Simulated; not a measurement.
# Ag started on a K site in perovskite KMgF3, 40 atoms, charge 0, part 3 of 3

PAW. The steps go on from the part before.

## (4) Single point with r²SCAN

Input file in.yaml:

```yaml
crystal:
  lattice:
    - [7.982544, 0.000000, 0.000000]
    - [0.000000, 7.982544, 0.000000]
    - [0.000000, 0.000000, 7.982544]
  atoms:
    - { symbol: K, position: [0.999558, 0.999505, 0.000633] }
    - { symbol: K, position: [0.999640, 0.999366, 0.500881] }
    - { symbol: K, position: [0.999482, 0.499672, 0.000825] }
    - { symbol: K, position: [0.999498, 0.499841, 0.500708] }
    - { symbol: K, position: [0.499391, 0.999799, 0.000464] }
    - { symbol: K, position: [0.499520, 0.999626, 0.500926] }
    - { symbol: K, position: [0.499667, 0.499386, 0.000668] }
    - { symbol: Ag, position: [0.499400, 0.499051, 0.499832] }
    - { symbol: Mg, position: [0.250394, 0.250501, 0.251666] }
    - { symbol: Mg, position: [0.250426, 0.250638, 0.749784] }
    - { symbol: Mg, position: [0.250643, 0.748575, 0.251679] }
    - { symbol: Mg, position: [0.250559, 0.748563, 0.749756] }
    - { symbol: Mg, position: [0.748643, 0.250544, 0.251647] }
    - { symbol: Mg, position: [0.748578, 0.250583, 0.749728] }
    - { symbol: Mg, position: [0.748663, 0.748735, 0.251798] }
    - { symbol: Mg, position: [0.748521, 0.748532, 0.749927] }
    - { symbol: F, position: [0.249824, 0.249648, 0.000771] }
    - { symbol: F, position: [0.251258, 0.251293, 0.500707] }
    - { symbol: F, position: [0.250413, 0.749305, 0.000782] }
    - { symbol: F, position: [0.250885, 0.747906, 0.500789] }
    - { symbol: F, position: [0.749204, 0.250056, 0.000766] }
    - { symbol: F, position: [0.747852, 0.251294, 0.500712] }
    - { symbol: F, position: [0.749057, 0.749197, 0.000868] }
    - { symbol: F, position: [0.748646, 0.748260, 0.500872] }
    - { symbol: F, position: [0.999525, 0.249977, 0.251511] }
    - { symbol: F, position: [0.999528, 0.250212, 0.749845] }
    - { symbol: F, position: [0.999705, 0.749199, 0.251298] }
    - { symbol: F, position: [0.999594, 0.748820, 0.750423] }
    - { symbol: F, position: [0.499574, 0.251144, 0.251999] }
    - { symbol: F, position: [0.499520, 0.250512, 0.749720] }
    - { symbol: F, position: [0.499614, 0.748066, 0.252569] }
    - { symbol: F, position: [0.499609, 0.748589, 0.749615] }
    - { symbol: F, position: [0.250331, 0.999545, 0.251596] }
    - { symbol: F, position: [0.249833, 0.999545, 0.749836] }
    - { symbol: F, position: [0.250795, 0.499513, 0.251641] }
    - { symbol: F, position: [0.251048, 0.499579, 0.749908] }
    - { symbol: F, position: [0.749003, 0.999677, 0.251446] }
    - { symbol: F, position: [0.749205, 0.999610, 0.750078] }
    - { symbol: F, position: [0.748289, 0.499616, 0.252015] }
    - { symbol: F, position: [0.748094, 0.499576, 0.749806] }
  symmetry: { detect: false }
kpoints:
  mp_grid: { grid: [1, 1, 1], shift: [0.25, 0.25, 0.25] }
hamiltonian:
  xc: r2scan
scf:
  occupations: { method: fermi_dirac, width: 0.01 }
output:
  forces: true
  eigenvalues: true
  populations: true
  eigenstates: { kpoints: [[0.25, 0.25, 0.25]], e_range: [-6.0, 6.0], localisation: true }
```

Launch:

```bash
dft run in.yaml --threads 2 --pin off --max-ram 20900MiB --runs-dir r --events-out ev --progress --plain
```

The log of the run:

```text
Pseudopotentials: kind: paw
Functional definition: r2SCAN
  parameter k0 = 0.174
  parameter k1 = 0.065
  parameter a1 = 4.9479
  exchange = r2scan_x(k0 = k0, k1 = k1, a1 = a1)
  correlation = r2scan_c
Crystal: 40 atoms, lattice volume = 508.656 Å³
Basis set: ecut = 500 eV, 12965 PW (Γ), exchange–correlation on 240×240×240 points (64 copies of the dense FFT grid, shifted against one another)
Bands: 205, of which v1, the nominal top of the filled ones, is band 165 counted from 1 (164 counted from 0)
Symmetry: 1 space group operations
k-points: 1
Non-local potential: K, projectors of the file, l = 0: 3, l = 1: 2, l = 2: 2
Non-local potential: Ag, projectors of the file, l = 0: 3, l = 1: 2, l = 2: 2, l = 3: 1
Non-local potential: Mg, projectors of the file, l = 0: 3, l = 1: 2, l = 2: 1
Non-local potential: F, projectors of the file, l = 0: 2, l = 1: 2, l = 2: 1
PAW form: soft (Blöchl's): semilocal exchange-correlation on the pseudo side does not see the compensation charge
PAW frozen core: K, regenerated for the run's functional (the file was generated under x = pbe(κ = 0.804, μ = 0.2195149727645171), c = pbe(β = 0.06672455060314922))
PAW frozen core: Ag, regenerated for the run's functional (the file was generated under x = pbe(κ = 0.804, μ = 0.2195149727645171), c = pbe(β = 0.06672455060314922))
PAW frozen core: Mg, regenerated for the run's functional (the file was generated under x = pbe(κ = 0.804, μ = 0.2195149727645171), c = pbe(β = 0.06672455060314922))
PAW frozen core: F, regenerated for the run's functional (the file was generated under x = pbe(κ = 0.804, μ = 0.2195149727645171), c = pbe(β = 0.06672455060314922))
PAW one-centre angular grid: K, 302 points (default); XC on 160 Gauss nodes
PAW one-centre angular grid: Ag, 590 points (default); XC on 160 Gauss nodes
PAW one-centre angular grid: Mg, 302 points (default); XC on 224 Gauss nodes
PAW one-centre angular grid: F, 302 points (default); XC on 160 Gauss nodes
Initial density: superposition of atomic densities (neutral atoms: chi_scale 0, normalization atom), corrected by the library's trained network
Initial wavefunctions: pseudopotential atomic-orbital guess
Functional: x = r2scan, c = r2scan; τ floored in thin density (d = 2e-4 eV/Å³)
SCF iter   1: F=—  HF=-53315.291972 eV  |F-HF|=—  |Δ(HF+E_count)|=         —  Δρ=8.05e-3  dr2=2.49e-1  dr2_τ=7.77e-1  ethr=1.77e-3  ⟨swp⟩=6.0  Hψ=824  notcnv=0  defer=16
preconditioner: auto → Resta (q_TF=auto, 2.538 Å⁻¹)  ε∞=2.9  [insulator: Δε(μ)=5.462 eV  Ē_g=18.874 eV  σ=0.010 eV  W_gap=1.00  n_scr=146 (ndim 8)  ℏωp=25.7 eV  f_vac=0.034  D(μ)=0.00/eV (n_scr^D=0)  ε∞_Penn≈2.9]
SCF iter   2: F=—  HF=-53316.049244 eV  |F-HF|=—  |Δ(HF+E_count)|=   7.57e-1  Δρ=3.82e-3  dr2=3.80e-2  dr2_τ=5.88e-3  ethr=7.54e-5  ⟨swp⟩=3.0  Hψ=397  notcnv=0  defer=36
SCF iter   3: F=—  HF=-53316.044327 eV  |F-HF|=—  |Δ(HF+E_count)|=   4.92e-3  Δρ=1.12e-3  dr2=4.52e-3  dr2_τ=5.50e-4  ethr=1.15e-5  ⟨swp⟩=2.0  Hψ=271  notcnv=0  defer=36
SCF iter   4: F=—  HF=-53316.043364 eV  |F-HF|=—  |Δ(HF+E_count)|=   9.62e-4  Δρ=3.06e-4  dr2=2.20e-4  dr2_τ=4.22e-5  ethr=1.37e-6  ⟨swp⟩=3.0  Hψ=287  notcnv=0  defer=36
SCF iter   5: F=—  HF=-53316.043394 eV  |F-HF|=—  |Δ(HF+E_count)|=   2.98e-5  Δρ=5.93e-5  dr2=1.27e-5  dr2_τ=3.00e-6  ethr=6.67e-8  ⟨swp⟩=2.0  Hψ=286  notcnv=0  defer=36
SCF iter   6: F=—  HF=-53316.042965 eV  |F-HF|=—  |Δ(HF+E_count)|=   4.29e-4  Δρ=2.34e-5  dr2=1.57e-6  dr2_τ=2.63e-7  ethr=3.86e-9  ⟨swp⟩=2.0  Hψ=317  notcnv=0  defer=36
SCF iter   7: F=—  HF=-53316.042966 eV  |F-HF|=—  |Δ(HF+E_count)|=   4.40e-7  Δρ=8.72e-6  dr2=2.32e-7  dr2_τ=3.39e-8  ethr=4.75e-10  ⟨swp⟩=2.0  Hψ=291  notcnv=0  defer=36
SCF iter   8: F=-53316.042966 eV  HF=-53316.042966 eV  |F-HF|=4.66e-9  |Δ(HF+E_count)|=   1.82e-8  Δρ=1.48e-6  dr2=7.86e-9  dr2_τ=1.32e-9  ethr=3.03e-11  ⟨swp⟩=12.0  Hψ=1098  notcnv=0
SCF 1 converged in 8 iterations: F = -53316.042966 eV  dr2 = 7.86e-9
NSCF: frozen V_eff on 1 k-points
SCF converged after 8 iterations
Free energy (F): -53316.042966 eV
Harris-Foulkes:  -53316.042966 eV  (|F-HF|=4.66e-9)
Internal energy: -53316.042966 eV  (E = F + TS)
E sigma→0 (E₀):  -53316.042966 eV
Fermi energy:    6.280673 eV
--- Per-component energies (eV) ---
  E_band       = -4646.497214
  E_kinetic    = 7953.344023
  E_local      = -32490.772088  (includes V_loc(G=0)·N_el)
  E_nonlocal   = 2684.099154
  E_hartree    = 12106.723759
  E_xc         = -3260.049856
  E_vxc        = -4707.989244  (∫ρ·V_xc dr)
  E_paw        = -16687.540589  (= ΣΔE_a)
  E_vpaw       = -2624.547835  (= ΣTr[D̂ρ^β])
  E_aug_tail   = 0.025588  (compensation charges beyond the density's cutoff)
  E_vtau       = 325.892892  (kinetic-family band-sum trace: ∫τ·v_τ [+ j·A + Jᵃ·Aᵃ] dr)
  E_ewald      = -23619.027288
  E_core_change = -2.845668  (= ΣΔE_core)
  E_smearing   = -0.000000  (= −TS)
  E_closure    = 0.000000  (closes the sum)
  Σ components = -53316.042966   (vs F -53316.042966, Δ=0.00e0)
--- Forces (eV/Å), atoms counted from 1 ---
  atom   1  K      0.00004578     0.00044546     0.00162412
  atom   2  K     -0.00179616     0.00388100    -0.00176692
  atom   3  K      0.00194231    -0.00100369    -0.00153112
  atom   4  K      0.00029083    -0.00465591     0.00196694
  atom   5  K      0.00365838    -0.00505678     0.00584211
  atom   6  K      0.00195839    -0.00187109    -0.00272898
  atom   7  K     -0.00200421     0.00491721     0.00055937
  atom   8  Ag     0.00200946     0.00310950     0.00467581
  atom   9  Mg    -0.00783448    -0.01862008    -0.01296664
  atom  10  Mg    -0.01007036    -0.02136836     0.01370366
  atom  11  Mg    -0.01480476     0.01782219    -0.01101010
  atom  12  Mg    -0.00989928     0.01407404     0.02115939
  atom  13  Mg     0.01216746    -0.01410710    -0.00898847
  atom  14  Mg     0.01324829    -0.01621050     0.01680107
  atom  15  Mg     0.01292096     0.01232581    -0.01214789
  atom  16  Mg     0.01862353     0.02077561     0.01017117
  atom  17  F      0.00252254     0.00637589    -0.00180101
  atom  18  F      0.00367319     0.00826491     0.00121379
  atom  19  F     -0.00194633    -0.00232857     0.00043941
  atom  20  F      0.00551805    -0.00769309    -0.00238205
  atom  21  F     -0.00198320     0.00150038    -0.00218561
  atom  22  F     -0.00413517     0.00400475     0.00168178
  atom  23  F     -0.00387055    -0.00189673     0.00197402
  atom  24  F     -0.01131631    -0.00863296    -0.00075179
  atom  25  F      0.00211877     0.00399140     0.00171527
  atom  26  F     -0.00002458     0.00398755     0.00063534
  atom  27  F     -0.00430166    -0.00422104    -0.00001013
  atom  28  F     -0.00155838    -0.00106703    -0.00220715
  atom  29  F     -0.00519877     0.00519095     0.00379711
  atom  30  F     -0.00146059     0.01012980    -0.00650660
  atom  31  F      0.00379909    -0.00645402     0.00062003
  atom  32  F     -0.00176498    -0.00976662    -0.01106730
  atom  33  F     -0.00021140     0.00188148     0.00069077
  atom  34  F      0.00251056     0.00337426    -0.00007264
  atom  35  F      0.00524679     0.00101648     0.00938302
  atom  36  F      0.00429016    -0.00199771    -0.01045260
  atom  37  F     -0.00399039    -0.00413093     0.00100765
  atom  38  F     -0.00160733    -0.00166833    -0.00019152
  atom  39  F     -0.00330795     0.00266580     0.00498659
  atom  40  F     -0.00671220    -0.00004622    -0.01105034
  max |Σ_I F_I| component: 4.83e-3 eV/Å
--- Band table (eV) ---
  k-point 0: bands = ["-86.6243", "-70.8072", "-70.8071", "-70.8069", "-70.8051", "-70.8050", "-70.8044", "-70.8032", "-70.8028", "-49.3279", "-49.3276", "-49.3273", "-35.9327", "-35.9321", "-35.9318", "-35.9316", "-35.9314", "-35.9305", "-35.9301", "-35.9296", "-35.9292", "-35.9287", "-35.9283", "-35.9270", "-35.9263", "-35.9259", "-35.9252", "-35.9247", "-35.9244", "-35.9239", "-35.9237", "-35.9227", "-35.9224", "-35.9215", "-35.9211", "-35.9198", "-24.1486", "-24.1403", "-24.1391", "-24.1019", "-24.0751", "-24.0731", "-24.0712", "-18.8017", "-18.6880", "-18.6816", "-18.6815", "-18.5533", "-18.5523", "-18.5520", "-18.4561", "-18.3670", "-18.3668", "-18.3662", "-18.3577", "-18.3570", "-18.3506", "-18.3473", "-18.3467", "-18.3117", "-18.3091", "-18.3086", "-18.2423", "-18.2413", "-18.2358", "-18.2355", "-18.2346", "-7.0011", "-7.0005", "-6.9584", "-6.9580", "-6.9359", "-6.9352", "-6.9223", "-6.9221", "-6.9029", "-6.8771", "-6.8770", "-6.8575", "-6.8564", "-6.8480", "-6.8327", "-6.8314", "-6.8304", "-6.8278", "-6.7988", "-6.7976", "-6.7919", "-1.1834", "-0.6994", "-0.6990", "-0.6977", "-0.3474", "-0.3262", "-0.3258", "-0.2317", "0.1515", "0.1518", "0.2631", "0.2658", "0.2664", "0.3004", "0.4463", "0.4466", "0.4711", "0.5417", "0.5421", "0.5511", "0.5649", "0.5655", "0.5792", "0.7086", "0.7093", "0.8441", "0.9200", "0.9202", "0.9580", "0.9585", "0.9822", "1.1115", "1.1434", "1.1443", "1.1551", "1.1560", "1.1672", "1.1677", "1.2256", "1.2260", "1.2366", "1.2821", "1.4782", "1.5382", "1.5388", "1.5756", "1.5763", "1.5818", "1.7541", "1.7685", "1.7690", "1.7927", "1.7935", "1.7984", "1.8296", "1.8344", "1.8352", "1.8361", "1.8507", "1.8511", "1.8724", "1.8967", "1.8970", "1.9310", "2.0145", "2.0146", "2.1961", "2.1966", "2.2249", "2.2257", "2.2475", "2.2823", "3.4663", "3.4676", "3.5806", "3.5847", "3.5877", "8.9656", "11.6777", "12.6071", "12.6098", "13.2451", "13.6087", "13.6099", "13.6221", "13.8314", "13.8364", "13.9223", "14.1560", "14.1578", "14.3643", "14.3647", "14.3708", "14.5912", "14.5930", "14.6258", "14.8253", "14.8281", "15.1226", "15.1906", "15.2359", "15.2400", "15.4704", "15.6572", "15.6582", "15.7732", "15.7770", "15.7786", "15.8829", "15.9057", "15.9103", "16.0488", "16.0506", "16.1893", "16.2273", "16.2420", "16.2436"]
--- Löwdin populations: 40 sites ---
  site symbol       q [e]
     0      K      8.1695
     1      K      8.1696
     2      K      8.1696
     3      K      8.1739
     4      K      8.1696
     5      K      8.1739
     6      K      8.1739
     7     Ag     18.2448
     8     Mg      8.3130
     9     Mg      8.3121
    10     Mg      8.3121
    11     Mg      8.3121
    12     Mg      8.3121
    13     Mg      8.3121
    14     Mg      8.3121
    15     Mg      8.3130
    16      F      7.7869
    17      F      7.7785
    18      F      7.7868
    19      F      7.7787
    20      F      7.7868
    21      F      7.7786
    22      F      7.7869
    23      F      7.7789
    24      F      7.7869
    25      F      7.7868
    26      F      7.7868
    27      F      7.7869
    28      F      7.7785
    29      F      7.7789
    30      F      7.7786
    31      F      7.7790
    32      F      7.7869
    33      F      7.7868
    34      F      7.7787
    35      F      7.7789
    36      F      7.7868
    37      F      7.7869
    38      F      7.7787
    39      F      7.7789
  spilling = 0.003846 (of n_electrons = 330.000000)
```

Wall time 33 s (2 threads of AMD EPYC 7R13, shared host); peak memory 1.9 GiB.

Spacing of the frontier levels at the single k point (¼, ¼, ¼): 5.38 eV (3.588 to 8.966 eV).

Frontier states and how far they spread:

| level (eV) | spin | filling | atoms sharing it | main element | its share | largest atom |
| --- | --- | --- | --- | --- | --- | --- |
| -0.12 | both | 2.00 | 1.3 | Ag | 0.87 | Ag8 (0.87) |
| -0.12 | both | 2.00 | 1.3 | Ag | 0.87 | Ag8 (0.87) |
| -0.01 | both | 2.00 | 1.4 | Ag | 0.85 | Ag8 (0.85) |
| 0.00 | both | 2.00 | 1.4 | Ag | 0.84 | Ag8 (0.84) |
| 0.00 | both | 2.00 | 1.4 | Ag | 0.84 | Ag8 (0.84) |
| 5.38 | both | 0.00 | 3.8 | Ag | 0.50 | Ag8 (0.50) |

Forces by r²SCAN reach 0.03 eV/Å at most on these atoms (on Mg16).

## (5) Results

What follows sums up all 3 parts.

```
             level                  time  top filled to lowest empty (eV)
PBEsol, relaxation           4.7 s (GPU)                             4.64
             HSE06            12 s (GPU)                             7.01
            r²SCAN  33 s (2 CPU threads)                             5.38
```

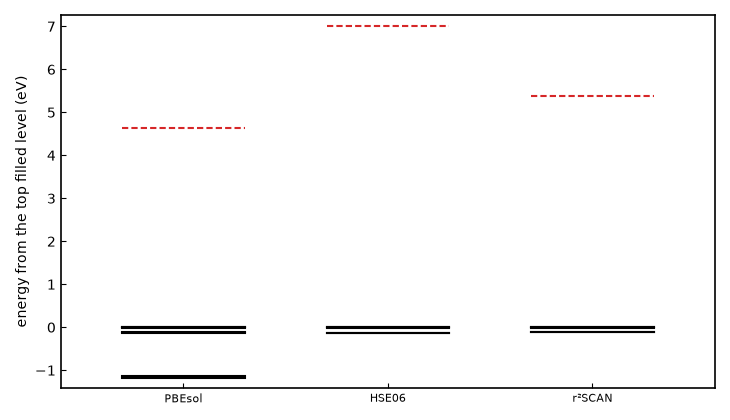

Levels near the gap by PBEsol, HSE06, r²SCAN: filled black, empty red and dashed.

```
     quantity                             value
   relaxation  4 recorded steps, 0.19 eV gained
largest shift                      0.07 Å (F39)
```

**What this shows.** The relaxation lowers the energy by 0.19 eV; the largest shift is 0.07 Å (F39). At the same k points, PBEsol gives a spacing 2.38 eV smaller and r²SCAN gives a spacing 1.64 eV smaller than the 7.01 eV of HSE06. In a defect cell this spacing can involve defect levels, so it need not be the gap.
